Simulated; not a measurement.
The crystal is Zr2CO2/Zr2CO2 (MXene bilayer).

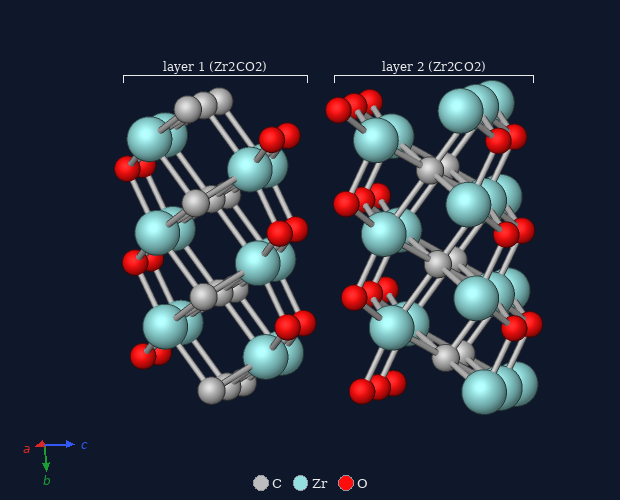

The structure (carbon light grey, zirconium light teal, oxygen red). Bonds to atoms that aren't drawn are left out. 2×3×1 cells are drawn. Some periodic images of atoms are drawn too.

The cell holds 10 atoms: 2 C, 4 Zr and 4 O. Its edges and angles: a = 3.267 Å, b = 3.267 Å, c = 45.800 Å, α = 90.0°, β = 90.0°, γ = 120.0°. Regions: layer 1 (Zr2CO2), 5 atoms (1 C, 2 Zr and 2 O); layer 2 (Zr2CO2), 5 atoms (1 C, 2 Zr and 2 O). Vacuum lies along c.

```xyz
10
Lattice="3.2673 0.0000 0.0000 -1.6336 2.8295 0.0000 0.0000 0.0000 45.8000" Properties=species:S:1:pos:R:3
C     0.0000    0.0000   19.5221
Zr    0.0000    1.8864   20.9024
Zr    1.6336    0.9432   18.1428
O     1.6336    0.9432   21.7925
O     0.0000    1.8864   17.2480
C     0.0000    1.8864   26.2778
Zr    0.0000    0.0000   27.6574
Zr    1.6336    0.9432   24.8971
O     1.6336    0.9432   28.5520
O     0.0000    0.0000   24.0154
```

The structure was relaxed with LDA. The runs that relaxed it are not among those shown.

Gaps computed with an electronic-structure code without a self-energy: LDA 0.47 eV, LDA+SOC 0.45 eV and HSE06 1.27 eV.

Q: What gap should G0W0 on LDA give (6×6×1 mesh, 392 empty bands, screening to 55 eV, PAW set soft_1 files)?

About 1.13 eV: on its mesh the run moves the gap from 0.47 eV by +0.65 eV. Among the scalar-relativistic levels given, HSE06 is nearest (+0.14 eV). Bands and cutoff are finite, so the gap is not at the basis limit. The miss can reach some tenths of an eV and take either sign; the mesh is an error of its own. The mesh in the plane is coarse for a sheet; gap and any exciton binding can still move on denser ones. The many-body steps are scalar-relativistic: spin-orbit coupling is not in them.

Wall times in the study that this comes from, which may hold more runs than are used here (Zr2CO2, 10 atoms, cutoff 420 eV), all on 8 threads of Arm Neoverse V2, shared host:

| run | level | k-mesh | empty bands | screening cutoff | frequencies | runs | wall time |
| --- | --- | --- | --- | --- | --- | --- | --- |
| cell relaxation | LDA | 9×9×1 | – | – | – | 3 | 30 to 42 s each |
| SCF and bands | LDA | 6×6×1 | – | – | – | 3 | 4.3 to 7.2 s each |
| SCF | LDA | 12×12×1 | – | – | – | 3 | 5 to 7.7 s each |
| G0W0 | LDA | 6×6×1 | 392 | 55 eV | contour deformation | 1 | 3.2 min |
| SCF and bands | HSE06 | 6×6×1 | – | – | – | 3 | 64 to 78 s each |
| SCF and bands | LDA, spin-orbit | 6×6×1 | – | – | – | 3 | 18 to 28 s each |
| G0W0 | LDA | 6×6×1 | 157 | 30 eV | contour deformation | 1 | 46 s |
| G0W0 | HSE06 | 6×6×1 | 182 | 33 eV | contour deformation | 1 | 3.8 min |
| G0W0 | LDA | 6×6×1 | 388 | 55 eV | contour deformation | 1 | 1.8 min |
| G0W0 | LDA | 6×6×1 | 156 | 30 eV | contour deformation | 1 | 36 s |
| G0W0 | LDA | 6×6×1 | 408 | 55 eV | contour deformation | 1 | 3.4 min |
| G0W0 | LDA | 6×6×1 | 164 | 30 eV | contour deformation | 1 | 49 s |

[Paths, hosts, dates, memory and timing lines, banners, echoed tables and standing remarks are left out of the program output.]

[Logs are printed without paths, hosts, clocks, repeated set-up lines and the standing remarks that a program may print on its own settings, such as how far it seeks lower states.]

[Runs of the session that timed out or met a known fault of the program may be left out.]

[Cells called generated may have been cut or substituted from an entry of the Crystallography Open Database or the Materials Project.]

[Hosts, paths, dates, database ids (printed as entryN), source tags and the programs' standing remarks are cut or masked in the printed files.]
